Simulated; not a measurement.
**AlClH₄Si with the probe Ag+: a probe moved round a molecule**

Aim: map the energy of AlClH₄Si (SMILES [AlH2][SiH2]Cl) with the probe Ag+ over two coordinates, and find its wells, ridges and stiffness.

Computed with an electronic-structure code. Level: RHF/def2-SVP.

### 1 Starting geometry

7 atoms, charge 0, spin multiplicity 1.

Atoms are counted from 1 here; the program's logs count them from 0.

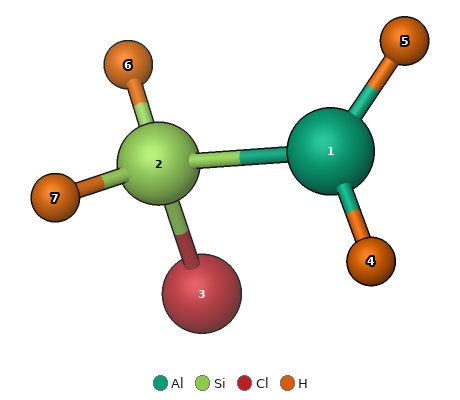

Start geometry, drawn with aluminium teal, silicon green, chlorine red, hydrogen orange; atoms are numbered from 1 in the order of the file.

As a file:

```mol
AlClH4Si
  3D, bonds by distance, orders not assigned

  7  6  0  0  0  0  0  0  0  0999 V2000
   -1.0446    0.4315   -0.8747 Al  0  0
    0.9128   -0.1556    0.4970 Si  0  0
    0.0551   -1.6481    1.7284 Cl  0  0
   -1.7429   -0.7511   -1.6981 H   0  0
   -1.6688    1.9081   -0.8783 H   0  0
    1.4624    0.9132    1.4052 H   0  0
    2.0873   -0.7660   -0.2252 H   0  0
  1  2  8  0
  1  4  8  0
  1  5  8  0
  2  3  8  0
  2  6  8  0
  2  7  8  0
M  END
```

This geometry comes from a loose relaxation at PBE in a small basis, which is not shown.

### 2 Relaxing the molecule

Input file input.yaml:

```yaml
crystal:
  periodic: [false, false, false]
  atoms:
    - { symbol: Al, position_ang: [-1.044598, 0.431537, -0.874675] }
    - { symbol: Si, position_ang: [0.912777, -0.155618, 0.49702] }
    - { symbol: Cl, position_ang: [0.055124, -1.648136, 1.728357] }
    - { symbol: H, position_ang: [-1.742857, -0.751128, -1.698101] }
    - { symbol: H, position_ang: [-1.668833, 1.908144, -0.878345] }
    - { symbol: H, position_ang: [1.462383, 0.91316, 1.405247] }
    - { symbol: H, position_ang: [2.087304, -0.765959, -0.225203] }
basis:
  gaussian: { orbitals: def2-SVP }
hamiltonian:
  xc: hf
output:
  forces: true
relax:
  f_tol: 0.003
  max_steps: 120
```

The run is started by

```
dft run input.yaml --threads 1 --pin off --max-ram 2560MiB --backend cpu --events-out ev --progress --plain --runs-dir out
```

Standard output, cut to the lines that bear on the results:

```text
Warning: RAYON_NUM_THREADS=1 ignored (pool sized by the plan → 1); use --threads N
[...]
Functional definition: HF
[...]
741 factors; integrals over basis functions are off by at most 1.6e-4 eV
[...]
mean field -27004.30668321 eV, -992.3899664316 hartree, gradient 1.2e-5 eV, S^2 0.000000; 0 other end points of the search recorded, 0 dependent functions left out
[...]
reference -27004.30668321 eV, -992.3899664316 hartree; 24, 24 occupied and 50, 50 virtual orbitals, 741 factors
relax step   1: F+E_penalty+E_count = -27004.30668321 eV  Δ(F+E_penalty+E_count) = +0.000e0 eV  max|allowed force component| = 5.667e-1 eV/Å  Δτ_max = 0.0000 Å  (26 SCF iters, accepted)
[...]
relax step   7: F+E_penalty+E_count = -27004.34114520 eV  Δ(F+E_penalty+E_count) = -2.424e-5 eV  max|allowed force component| = 1.976e-3 eV/Å  Δτ_max = 0.0043 Å  (17 SCF iters, accepted)
[...]
relax step   8: F+E_penalty+E_count = -27004.34115159 eV  Δ(F+E_penalty+E_count) = -6.392e-6 eV  max|allowed force component| = 1.007e-3 eV/Å  Δτ_max = 0.0034 Å  (17 SCF iters, accepted)
741 factors; integrals over basis functions are off by at most 1.5e-4 eV
mean field -27004.34115159 eV, -992.3912331210 hartree, gradient 4.0e-5 eV, S^2 0.000000; 1 other end points of the search recorded, 0 dependent functions left out
[...]
reference -27004.34115159 eV, -992.3912331210 hartree; 24, 24 occupied and 50, 50 virtual orbitals, 741 factors
Total energy: -27004.34115159 eV, -992.3912331210 hartree
Atom 0 at    -1.064340     0.432565    -0.885334 Å, force     0.000486     0.000103     0.000637 eV/Å
Atom 1 at     0.881842    -0.183678     0.526307 Å, force     0.000442    -0.000826     0.000617 eV/Å
Atom 2 at     0.182652    -1.683611     1.829466 Å, force    -0.000360    -0.000177    -0.000052 eV/Å
Atom 3 at    -1.744381    -0.689162    -1.764362 Å, force    -0.000147    -0.000797    -0.000001 eV/Å
Atom 4 at    -1.629452     1.908249    -0.898262 Å, force    -0.000040     0.000828    -0.000529 eV/Å
Atom 5 at     1.414589     0.906963     1.373601 Å, force    -0.000229     0.000434     0.000336 eV/Å
Atom 6 at     2.020390    -0.759326    -0.227115 Å, force    -0.000153     0.000436    -0.001007 eV/Å
Dipole moment:     0.033992     0.320715    -0.323605 e Å
```

Wall time 16 s (1 thread of Arm Neoverse N1, shared host); peak memory 0.12 GiB.

Relaxation path:

```csv
step,energy from step 1 (eV),largest force component (eV/Å)
1,0.0000,0.5667
2,-0.0285,0.0989
3,-0.0321,0.1302
4,-0.0340,0.0653
5,-0.0344,0.0229
6,-0.0344,0.0043
7,-0.0345,0.0020
8,-0.0345,0.0010
```

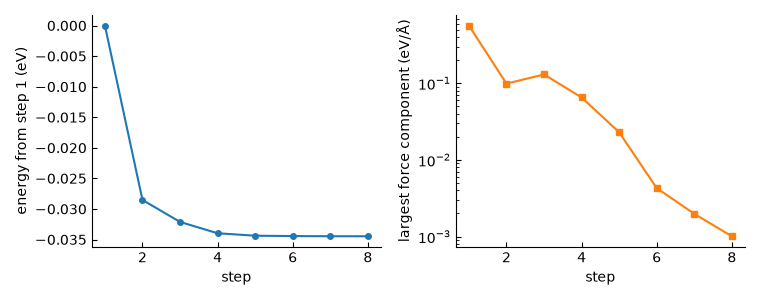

Energy and largest force along the relaxation.

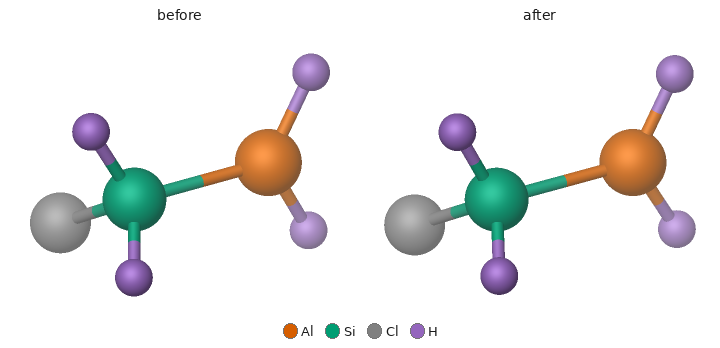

Before and after, at one scale.

Distances of close pairs at the start and the end, largest changes first:

```csv
bond,before (Å),after (Å),change (Å)
Si2–H7,1.508,1.482,-0.026
Si2–H6,1.506,1.480,-0.026
Al1–H5,1.603,1.580,-0.023
Al1–H4,1.601,1.579,-0.022
Al1–Si2,2.461,2.482,+0.021
Si2–Cl3,2.116,2.106,-0.010
```

### 3 The part Ag+ alone, at the geometry typed

Input file input.yaml:

```yaml
crystal:
  periodic: [false, false, false]
  atoms:
    - { symbol: Ag, position_ang: [0.0, 0.0, 0.0] }
total_charge: 1
basis:
  gaussian: { orbitals: def2-SVP }
hamiltonian:
  xc: hf
```

The run is started by

```
dft run input.yaml --threads 1 --pin off --max-ram 2560MiB --backend cpu --events-out ev --progress --plain --runs-dir out
```

Standard output:

```text
Warning: RAYON_NUM_THREADS=1 ignored (pool sized by the plan → 1); use --threads N
Engine: dft, aarch64-unknown-linux-gnu
[... 1 set-up line as earlier in the session ...]
  exchange = exact_x
  correlation = 0
225 factors; integrals over basis functions are off by at most 2.4e-4 eV
mean field evaluation 1: about -3964.7073 eV, gradient 4.3e1 eV
mean field evaluation 2: about -3964.7119 eV, gradient 4.3e1 eV
mean field evaluation 4: about -3968.7878 eV, gradient 3.2e-1 eV
mean field evaluation 8: about -3968.7925 eV, gradient 2.7e-5 eV
mean field -3968.79248033 eV, -145.8504335079 hartree, gradient 1.7e-5 eV, S^2 0.000000; 0 other end points of the search recorded, 0 dependent functions left out
reference -3968.79248033 eV, -145.8504335079 hartree; 9, 9 occupied and 22, 22 virtual orbitals, 225 factors
Total energy: -3968.79248033 eV, -145.8504335079 hartree
```

It took 0.21 s on 1 thread of Arm Neoverse N1, shared host; peak memory 0.057 GiB.

### 4 Setting up the map

The probe is moved over the plane through the molecule's long axis and the normal of its main plane (x and y are the axes of that plane, centred on the molecule).

The axes are (1) x of the probe's Ag atom: 23 values from −6.6 Å; (2) z of the probe's Ag atom: 17 values from −4.8 Å.

Nothing else is relaxed (molecule and probe rigid). Energies count from molecule and probe far apart, each relaxed in its own basis (no counterpoise correction). Points are written as (first, second).

The probe Ag+ moves over a plane: the plane through the molecule's long axis and the normal of its main plane. The molecule is turned into the frame of its main axes, as the inputs below show.

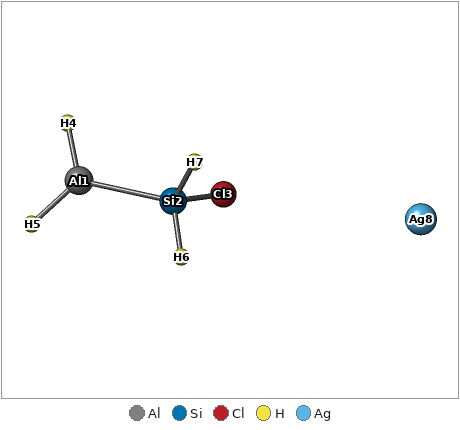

The geometry at (−6.6 Å, 0.0 Å).

Below, 3 of the grid's runs; all are launched alike.

### 5 Grid point (−6.6 Å, 0.0 Å)

Input file input.yaml:

```yaml
crystal:
  periodic: [false, false, false]
  atoms:
    - { symbol: Al, position_ang: [1.925527, -0.383128, 0.0] }
    - { symbol: Si, position_ang: [-0.19283, 0.91019, 1.0e-06] }
    - { symbol: Cl, position_ang: [-1.732698, -0.527062, -1.0e-06] }
    - { symbol: H, position_ang: [2.200073, -1.381733, 1.191986] }
    - { symbol: H, position_ang: [2.975413, -0.231122, -1.171238] }
    - { symbol: H, position_ang: [-0.406051, 1.767768, -1.187569] }
    - { symbol: H, position_ang: [-0.388069, 1.755621, 1.201015] }
    - { symbol: Ag, position_ang: [-6.6, 0.0, 0.0] }
total_charge: 1
basis:
  gaussian: { orbitals: def2-SVP }
hamiltonian:
  xc: hf
output:
  forces: true
```

The run is started by

```
dft run input.yaml --threads 1 --pin off --max-ram 2560MiB --backend cpu --events-out ev --progress --plain --runs-dir out
```

Standard output, cut to the lines that bear on the results:

```text
Warning: RAYON_NUM_THREADS=1 ignored (pool sized by the plan → 1); use --threads N
[...]
[... 1 set-up line as earlier in the session ...]
[...]
1018 factors; integrals over basis functions are off by at most 1.2e-3 eV
[...]
mean field -30973.38453103 eV, -1138.2508870012 hartree, gradient 1.4e-5 eV, S^2 0.000000; 0 other end points of the search recorded, 0 dependent functions left out
[...]
reference -30973.38453103 eV, -1138.2508870012 hartree; 33, 33 occupied and 72, 72 virtual orbitals, 1018 factors
Total energy: -30973.38453103 eV, -1138.2508870012 hartree
Atom 0 at     1.925527    -0.383128     0.000000 Å, force     0.267347    -0.116502    -0.002367 eV/Å
Atom 1 at    -0.192830     0.910190     0.000001 Å, force     0.519284     0.296148    -0.009420 eV/Å
Atom 2 at    -1.732698    -0.527062    -0.000001 Å, force    -0.505065    -0.195471     0.001013 eV/Å
Atom 3 at     2.200073    -1.381733     1.191986 Å, force    -0.091263     0.042066    -0.007375 eV/Å
Atom 4 at     2.975413    -0.231122    -1.171238 Å, force    -0.103238     0.043658     0.016836 eV/Å
Atom 5 at    -0.406051     1.767768    -1.187569 Å, force    -0.111518    -0.026622     0.002771 eV/Å
Atom 6 at    -0.388069     1.755621     1.201015 Å, force    -0.105493    -0.027707    -0.003219 eV/Å
Atom 7 at    -6.600000     0.000000     0.000000 Å, force     0.129946    -0.015571     0.001761 eV/Å
Dipole moment:    -2.646886     0.218056    -0.003686 e Å
```

It took 5.7 s on 1 thread of Arm Neoverse N1, shared host; peak memory 0.23 GiB.

Energy on the map's scale: −24 kJ/mol.

### 6 Grid point (−4.2 Å, 0.6 Å)

Edit input.yaml of step 5 so:

```diff
@@ -10,3 +10,3 @@
     - { symbol: H, position_ang: [-0.388069, 1.755621, 1.201015] }
-    - { symbol: Ag, position_ang: [-6.6, 0.0, 0.0] }
+    - { symbol: Ag, position_ang: [-4.2, 0.0, 0.6] }
 total_charge: 1
```

The run is started by

```
dft run input.yaml --threads 1 --pin off --max-ram 2560MiB --backend cpu --events-out ev --progress --plain --runs-dir out
```

Standard output, cut to the lines that bear on the results:

```text
Warning: RAYON_NUM_THREADS=1 ignored (pool sized by the plan → 1); use --threads N
[...]
[... 1 set-up line as earlier in the session ...]
[...]
1018 factors; integrals over basis functions are off by at most 1.2e-3 eV
[...]
mean field -30974.06997420 eV, -1138.2760765730 hartree, gradient 2.4e-5 eV, S^2 0.000000; 0 other end points of the search recorded, 0 dependent functions left out
[...]
reference -30974.06997420 eV, -1138.2760765730 hartree; 33, 33 occupied and 72, 72 virtual orbitals, 1018 factors
Total energy: -30974.06997420 eV, -1138.2760765730 hartree
Atom 0 at     1.925527    -0.383128     0.000000 Å, force     0.578308    -0.363850    -0.011729 eV/Å
Atom 1 at    -0.192830     0.910190     0.000001 Å, force     1.426042     1.194639    -0.080191 eV/Å
Atom 2 at    -1.732698    -0.527062    -0.000001 Å, force    -0.887357    -0.849012    -0.028728 eV/Å
Atom 3 at     2.200073    -1.381733     1.191986 Å, force    -0.183800     0.106340    -0.013492 eV/Å
Atom 4 at     2.975413    -0.231122    -1.171238 Å, force    -0.219396     0.122118     0.044696 eV/Å
Atom 5 at    -0.406051     1.767768    -1.187569 Å, force    -0.253176    -0.138423     0.039929 eV/Å
Atom 6 at    -0.388069     1.755621     1.201015 Å, force    -0.240592    -0.135475    -0.001104 eV/Å
Atom 7 at    -4.200000     0.000000     0.600000 Å, force    -0.220028     0.063663     0.050620 eV/Å
Dipole moment:    -0.870479     0.253292     0.188682 e Å
```

Wall time 3.9 s (1 thread of Arm Neoverse N1, shared host); peak memory 0.19 GiB.

Energy on the map's scale: −90 kJ/mol.

### 7 The run at (−3.6 Å, 4.2 Å)

Edit input.yaml of step 6 so:

```diff
@@ -10,3 +10,3 @@
     - { symbol: H, position_ang: [-0.388069, 1.755621, 1.201015] }
-    - { symbol: Ag, position_ang: [-4.2, 0.0, 0.6] }
+    - { symbol: Ag, position_ang: [-3.6, 0.0, 4.2] }
 total_charge: 1
```

The run is started by

```
dft run input.yaml --threads 1 --pin off --max-ram 2560MiB --backend cpu --events-out ev --progress --plain --runs-dir out
```

Standard output, cut to the lines that bear on the results:

```text
Warning: RAYON_NUM_THREADS=1 ignored (pool sized by the plan → 1); use --threads N
[...]
[... 1 set-up line as earlier in the session ...]
[...]
1018 factors; integrals over basis functions are off by at most 1.2e-3 eV
[...]
mean field -30973.38447121 eV, -1138.2508848029 hartree, gradient 1.4e-5 eV, S^2 0.000000; 0 other end points of the search recorded, 0 dependent functions left out
[...]
reference -30973.38447121 eV, -1138.2508848029 hartree; 33, 33 occupied and 72, 72 virtual orbitals, 1018 factors
Total energy: -30973.38447121 eV, -1138.2508848029 hartree
Atom 0 at     1.925527    -0.383128     0.000000 Å, force     0.297062    -0.097952    -0.113519 eV/Å
Atom 1 at    -0.192830     0.910190     0.000001 Å, force     0.470289     0.232826    -0.281495 eV/Å
Atom 2 at    -1.732698    -0.527062    -0.000001 Å, force    -0.378410    -0.142058     0.246731 eV/Å
Atom 3 at     2.200073    -1.381733     1.191986 Å, force    -0.106756     0.034745     0.048721 eV/Å
Atom 4 at     2.975413    -0.231122    -1.171238 Å, force    -0.115647     0.038369     0.051951 eV/Å
Atom 5 at    -0.406051     1.767768    -1.187569 Å, force    -0.077336    -0.036335     0.081029 eV/Å
Atom 6 at    -0.388069     1.755621     1.201015 Å, force    -0.133434    -0.002359     0.114637 eV/Å
Atom 7 at    -3.600000     0.000000     4.200000 Å, force     0.044232    -0.027234    -0.148054 eV/Å
Dipole moment:    -1.180333     0.210229     1.932091 e Å
```

Wall time 5.8 s (1 thread of Arm Neoverse N1, shared host); peak memory 0.23 GiB.

Energy on the map's scale: −24 kJ/mol.

### 8 All points together

310 points were computed, and 81 have no value (skipped by design, atoms too close, or no result). Energies in kJ/mol, from molecule and probe far apart, each relaxed in its own basis (no counterpoise correction); the table lists every other line.

```csv
"z of the probe's Ag atom (Å) ↓, x of the probe's Ag atom (Å) →",−6.6,−5.4,−4.2,−3.0,−1.8,−0.6,0.6,1.8,3.0,4.2,5.4,6.6
4.8,−10,−12,−16,−18,−17,−12,−6,−1,2,5,7,6
3.6,−13,−20,−29,−40,−42,−31,−19,−13,−5,5,9,8
2.4,−18,−31,−57,−83,−51,−13,−4,28,10,5,11,9
1.2,−23,−44,−89,–,–,–,–,–,–,30,8,7
0.0,−24,−50,−88,–,–,–,–,–,–,66,−15,1
−1.2,−22,−43,−88,–,–,–,–,–,–,–,−40,−6
−2.4,−17,−30,−55,−81,−45,0,15,30,–,−56,−34,−7
−3.6,−13,−19,−27,−36,−36,−21,−9,−21,−41,−34,−15,−4
−4.8,−9,−11,−14,−15,−13,−7,−2,−4,−9,−9,−5,−2
```

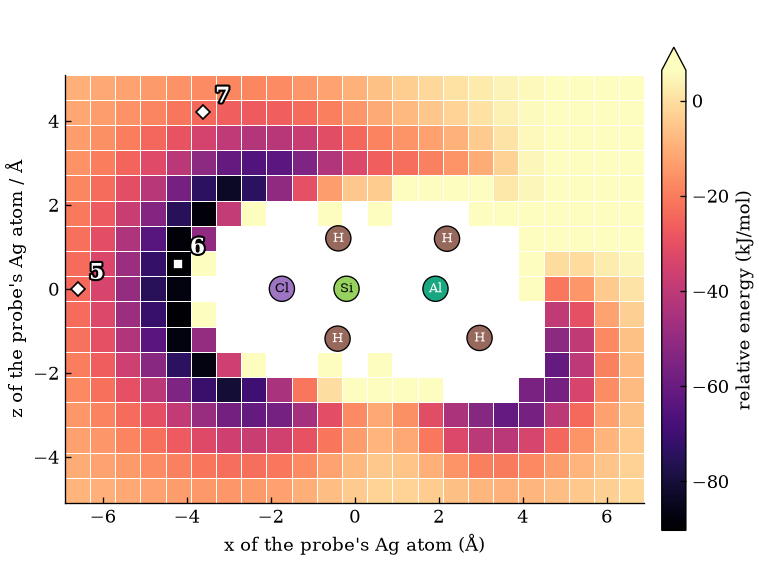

The map; numbers mark the steps of this session that print a point's run. In the figure: one coloured cell a grid point, labelled circles for the molecule's atoms, projected on the plane, one colour for all values above the top of the scale, blanks where no value was computed.

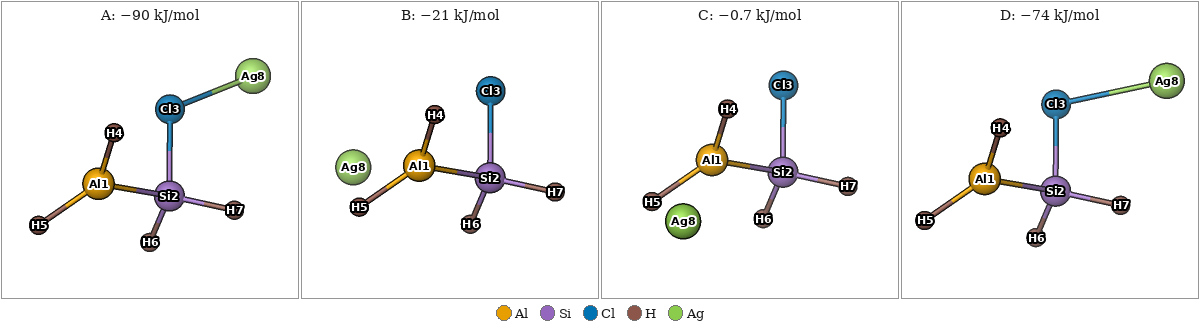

Structures on the grid, at one scale: A at (−4.2 Å, 0.6 Å); B at (−1.8 Å, −4.2 Å); C at (4.8 Å, 0.6 Å); D at (−2.4 Å, 2.4 Å).

The charge on the probe (e) at each point:

```tsv
z of the probe's Ag atom (Å) ↓, x of the probe's Ag atom (Å) →	−6.6	−5.4	−4.2	−3.0	−1.8	−0.6	0.6	1.8	3.0	4.2	5.4	6.6
4.8	1.00	1.00	0.99	0.99	0.98	0.98	0.99	0.98	0.98	0.99	1.00	1.00
3.6	1.00	0.99	0.97	0.95	0.94	0.94	0.94	0.93	0.93	0.97	0.99	1.00
2.4	0.99	0.97	0.93	0.86	0.79	0.78	0.76	0.74	0.78	0.91	0.98	0.99
1.2	0.99	0.95	0.86	–	–	–	–	–	–	0.82	0.96	0.99
0.0	0.98	0.94	0.83	–	–	–	–	–	–	0.73	0.91	0.98
−1.2	0.99	0.95	0.86	–	–	–	–	–	–	–	0.90	0.98
−2.4	0.99	0.97	0.93	0.85	0.78	0.77	0.78	0.74	–	0.84	0.94	0.98
−3.6	1.00	0.99	0.97	0.95	0.94	0.94	0.95	0.93	0.91	0.94	0.97	0.99
−4.8	1.00	1.00	0.99	0.99	0.98	0.98	0.99	0.98	0.98	0.98	0.99	1.00
```

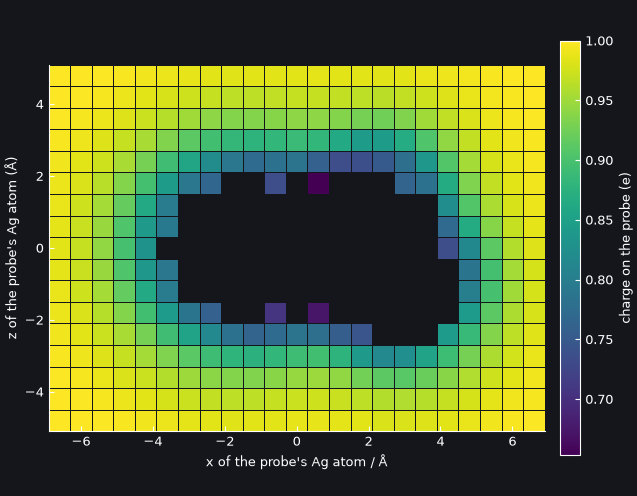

The charge on the probe over the grid. In the figure: one coloured cell a grid point, blanks where no value was computed.

The largest force on an atom (eV/Å) at each point:

| z of the probe's Ag atom (Å) ↓, x of the probe's Ag atom (Å) → | −6.6 | −5.4 | −4.2 | −3.0 | −1.8 | −0.6 | 0.6 | 1.8 | 3.0 | 4.2 | 5.4 | 6.6 |
| --- | --- | --- | --- | --- | --- | --- | --- | --- | --- | --- | --- | --- |
| 4.8 | 0.3 | 0.4 | 0.4 | 0.5 | 0.5 | 0.4 | 0.5 | 0.6 | 0.7 | 0.6 | 0.5 | 0.4 |
| 3.6 | 0.4 | 0.5 | 0.7 | 0.9 | 0.9 | 0.8 | 0.8 | 1.1 | 1.2 | 1.0 | 0.7 | 0.5 |
| 2.4 | 0.5 | 0.7 | 1.1 | 1.7 | 2.2 | 2.4 | 1.8 | 3.5 | 2.9 | 1.6 | 0.9 | 0.6 |
| 1.2 | 0.6 | 0.9 | 1.7 | – | – | – | – | – | – | 2.9 | 1.2 | 0.7 |
| 0.0 | 0.6 | 1.0 | 1.9 | – | – | – | – | – | – | 4.9 | 1.4 | 0.8 |
| −1.2 | 0.6 | 0.9 | 1.7 | – | – | – | – | – | – | – | 1.4 | 0.8 |
| −2.4 | 0.5 | 0.7 | 1.1 | 1.7 | 2.1 | 2.3 | 1.8 | 3.5 | – | 1.9 | 1.1 | 0.7 |
| −3.6 | 0.4 | 0.5 | 0.7 | 0.8 | 0.9 | 0.7 | 0.8 | 1.1 | 1.3 | 1.1 | 0.8 | 0.5 |
| −4.8 | 0.3 | 0.3 | 0.4 | 0.5 | 0.5 | 0.4 | 0.5 | 0.6 | 0.7 | 0.6 | 0.5 | 0.4 |

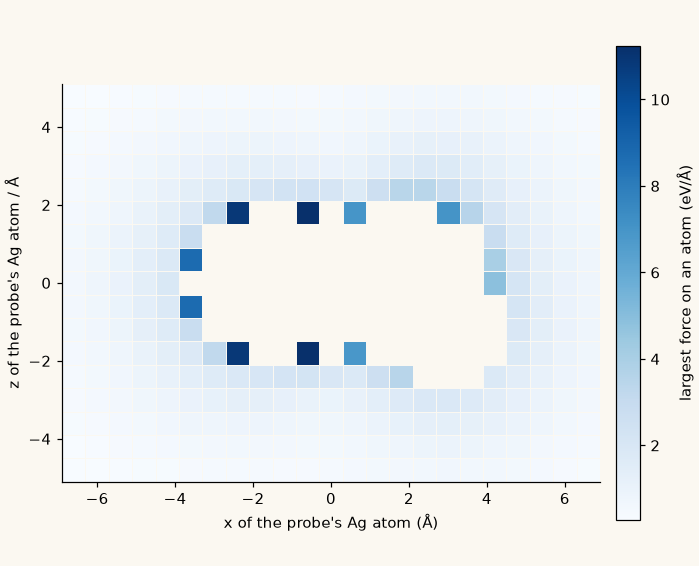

The largest force on an atom over the grid. In the figure: one coloured cell a grid point, blanks where no value was computed.

### 9 Outcome

| quantity | value |
| --- | --- |
| lowest point | (−4.2 Å, 0.6 Å) [nearest 1 Cl at 2.59 Å], −90 kJ/mol |
| highest computed point (blank points may lie higher) | (−0.6 Å, −1.8 Å), 381 kJ/mol above the lowest |
| charge on the probe (e) | 0.65 at (0.6 Å, 1.8 Å) to 1.00 at (−6.6 Å, −4.8 Å); 0.84 at the lowest point |
| largest force on an atom (eV/Å) | 0.3 at (−6.6 Å, −4.8 Å) to 11.2 at (−0.6 Å, 1.8 Å); 1.9 at the lowest point |
| time for the whole task | 23 min on 1 thread, shared host |

**Reading.** The lowest computed point is at (−4.2 Å, 0.6 Å) [nearest 1 Cl at 2.59 Å], −90 kJ/mol from molecule and probe far apart, each relaxed in its own basis (no counterpoise correction). The grid is coarse, so the lowest point of the scanned range may lie between grid points; coordinates that were held can hide deeper minima. The highest computed point, (−0.6 Å, −1.8 Å) [nearest 1 H at 1.88 Å], lies 381 kJ/mol above the lowest. No counterpoise correction was made, so wells between separate parts tend to come out somewhat too deep.
